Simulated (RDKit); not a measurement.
## CH6F2Si2: geometry relaxation

The run: geometry relaxation of CH6F2Si2, SMILES C[SiH2][SiH](F)F. Method and program: UFF (RDKit 2026.09.1).

The geometry comes from this level: PBE0-D4/def2-TZVP.

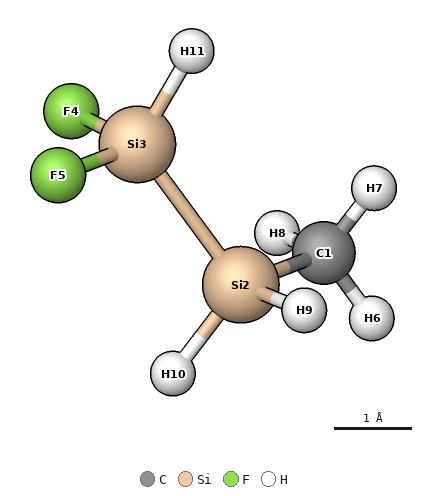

*The input geometry (ball-and-stick view, seen at a tilt; atoms are numbered from 1 in the order of the input).*

Bond lengths as drawn: C–H 1.09 Å, C–Si 1.87 Å, F–Si 1.59 to 1.60 Å, H–Si 1.48 to 1.49 Å and Si–Si 2.34 Å.

## The input (run.py)
```python
import json
import numpy as np
from rdkit import Chem
from rdkit.Chem import AllChem
from rdkit.Chem import rdDetermineBonds

m = Chem.MolFromXYZFile("mol.xyz")
rdDetermineBonds.DetermineBonds(m, charge=0)
print("perceived SMILES:", Chem.MolToSmiles(Chem.RemoveHs(m)))
symbols = [a.GetSymbol() for a in m.GetAtoms()]
start = m.GetConformer().GetPositions().copy()

ff = AllChem.UFFGetMoleculeForceField(m)
e0 = ff.CalcEnergy()
print(f"start   E = {e0:.5f} kcal/mol")
path, flag, n = [], 1, 0
while flag and n < 2000:
    flag = ff.Minimize(maxIts=20, forceTol=0.0001)
    n += 20
    path.append((n, ff.CalcEnergy(), m.GetConformer().GetPositions().tolist()))
    print(f"{n:5d}   E = {path[-1][1]:.5f} kcal/mol")
print("converged" if flag == 0 else "iteration limit reached")
final = m.GetConformer().GetPositions()
for a, p in zip(symbols, final):
    print(f"{a:<2} {p[0]:11.5f} {p[1]:11.5f} {p[2]:11.5f}")
print(f"energy gained {e0 - path[-1][1]:.4f} kcal/mol")
json.dump(dict(symbols=symbols, start=start.tolist(), start_energy=e0, energy=path[-1][1], final=final.tolist(), path=path, success=flag == 0), open("results.json", "w"))
```

## File mol.xyz
```
11

C     -1.201900     0.555800     1.159700
Si    -0.084000     0.821700    -0.321600
Si     1.152100    -1.117600    -0.774200
F      0.151700    -2.342900    -0.993500
F      1.979700    -0.947500    -2.126700
H     -1.781500     1.457600     1.368100
H     -0.619700     0.313200     2.051300
H     -1.899500    -0.263600     0.974200
H      0.884600     1.924000    -0.066100
H     -0.873200     1.165400    -1.535900
H      2.116800    -1.539000     0.272600
```

Command:
```bash
python run.py
```

## Log
```
perceived SMILES: C[SiH2][SiH](F)F
start   E = 6.97698 kcal/mol
   20   E = -0.91315 kcal/mol
   40   E = -0.93023 kcal/mol
   60   E = -0.93253 kcal/mol
   80   E = -0.93289 kcal/mol
  100   E = -0.93295 kcal/mol
  120   E = -0.93296 kcal/mol
  140   E = -0.93296 kcal/mol
  160   E = -0.93296 kcal/mol
converged
C     -1.14268     0.52791     1.14530
Si    -0.06010     0.78209    -0.35339
Si     1.09541    -1.08577    -0.75457
F      0.02442    -2.35717    -1.03652
F      2.07306    -0.86147    -2.10987
H     -1.71772     1.45480     1.34679
H     -0.50806     0.28763     2.02291
H     -1.84491    -0.30976     0.95591
H      0.87223     1.89089    -0.10258
H     -0.90080     1.09765    -1.51754
H      1.93428    -1.39970     0.41146
energy gained 7.9099 kcal/mol
```

## Trajectory as extended XYZ (Å, eV, eV/Å), 8 frames, from step=20 to step=160
```
11
Properties=species:S:1:pos:R:3 step=20 energy=-0.03960
C    -1.1562    0.5232    1.1354
Si   -0.0464    0.7894   -0.3420
Si    1.1012   -1.0830   -0.7514
F     0.0265   -2.3658   -0.9658
F     2.0210   -0.8840   -2.1517
H    -1.7291    1.4510    1.3363
H    -0.5400    0.2686    2.0202
H    -1.8600   -0.3084    0.9287
H     0.8859    1.8938   -0.0675
H    -0.8705    1.1220   -1.5143
H     1.9929   -1.3796    0.3800
11
Properties=species:S:1:pos:R:3 step=40 energy=-0.04034
C    -1.1470    0.5248    1.1410
Si   -0.0563    0.7839   -0.3508
Si    1.0970   -1.0840   -0.7537
F     0.0245   -2.3603   -1.0060
F     2.0528   -0.8696   -2.1263
H    -1.7174    1.4538    1.3473
H    -0.5176    0.2738    2.0194
H    -1.8529   -0.3074    0.9406
H     0.8787    1.8876   -0.0894
H    -0.8897    1.1072   -1.5179
H     1.9530   -1.3826    0.4037
11
Properties=species:S:1:pos:R:3 step=60 energy=-0.04044
C    -1.1449    0.5272    1.1438
Si   -0.0582    0.7829   -0.3518
Si    1.0966   -1.0856   -0.7542
F     0.0250   -2.3589   -1.0250
F     2.0652   -0.8649   -2.1167
H    -1.7186    1.4547    1.3460
H    -0.5131    0.2837    2.0224
H    -1.8485   -0.3085    0.9509
H     0.8740    1.8912   -0.0972
H    -0.8963    1.1014   -1.5170
H     1.9440   -1.3960    0.4067
11
Properties=species:S:1:pos:R:3 step=80 energy=-0.04045
C    -1.1433    0.5274    1.1447
Si   -0.0595    0.7825   -0.3530
Si    1.0956   -1.0854   -0.7544
F     0.0243   -2.3575   -1.0320
F     2.0700   -0.8627   -2.1123
H    -1.7178    1.4545    1.3468
H    -0.5094    0.2857    2.0224
H    -1.8458   -0.3096    0.9537
H     0.8733    1.8904   -0.1006
H    -0.8991    1.0991   -1.5177
H     1.9369   -1.3971    0.4104
11
Properties=species:S:1:pos:R:3 step=100 energy=-0.04046
C    -1.1430    0.5278    1.1451
Si   -0.0598    0.7822   -0.3532
Si    1.0956   -1.0857   -0.7545
F     0.0245   -2.3574   -1.0349
F     2.0720   -0.8619   -2.1108
H    -1.7178    1.4548    1.3467
H    -0.5088    0.2871    2.0228
H    -1.8455   -0.3096    0.9552
H     0.8724    1.8909   -0.1018
H    -0.9002    1.0982   -1.5174
H     1.9356   -1.3991    0.4108
11
Properties=species:S:1:pos:R:3 step=120 energy=-0.04046
C    -1.1427    0.5279    1.1453
Si   -0.0601    0.7821   -0.3534
Si    1.0954   -1.0857   -0.7546
F     0.0244   -2.3572   -1.0363
F     2.0729   -0.8615   -2.1100
H    -1.7177    1.4548    1.3468
H    -0.5081    0.2875    2.0229
H    -1.8450   -0.3098    0.9558
H     0.8723    1.8908   -0.1025
H    -0.9007    1.0977   -1.5176
H     1.9344   -1.3995    0.4114
11
Properties=species:S:1:pos:R:3 step=140 energy=-0.04046
C    -1.1427    0.5279    1.1453
Si   -0.0601    0.7821   -0.3534
Si    1.0954   -1.0858   -0.7546
F     0.0244   -2.3572   -1.0365
F     2.0731   -0.8615   -2.1099
H    -1.7177    1.4548    1.3468
H    -0.5081    0.2876    2.0229
H    -1.8449   -0.3098    0.9559
H     0.8722    1.8909   -0.1026
H    -0.9008    1.0977   -1.5175
H     1.9343   -1.3997    0.4115
11
Properties=species:S:1:pos:R:3 step=160 energy=-0.04046
C    -1.1427    0.5279    1.1453
Si   -0.0601    0.7821   -0.3534
Si    1.0954   -1.0858   -0.7546
F     0.0244   -2.3572   -1.0365
F     2.0731   -0.8615   -2.1099
H    -1.7177    1.4548    1.3468
H    -0.5081    0.2876    2.0229
H    -1.8449   -0.3098    0.9559
H     0.8722    1.8909   -0.1026
H    -0.9008    1.0977   -1.5175
H     1.9343   -1.3997    0.4115
```

## Summary

```csv
quantity,value
outcome,converged
total energy,−0.001487 hartree
hardware,"1 thread of Intel Xeon @ 2.50GHz (Skylake/Cascade Lake), 12 GiB of memory available, shared host"
peak memory,0.074 GiB
```

Timing: the RDKit run behind this (11 atoms in its input) took 0.28 s (wall time) on one thread of Intel Xeon Platinum 8175M (Skylake/Cascade Lake). The machine was shared with other jobs, which can slow a run.
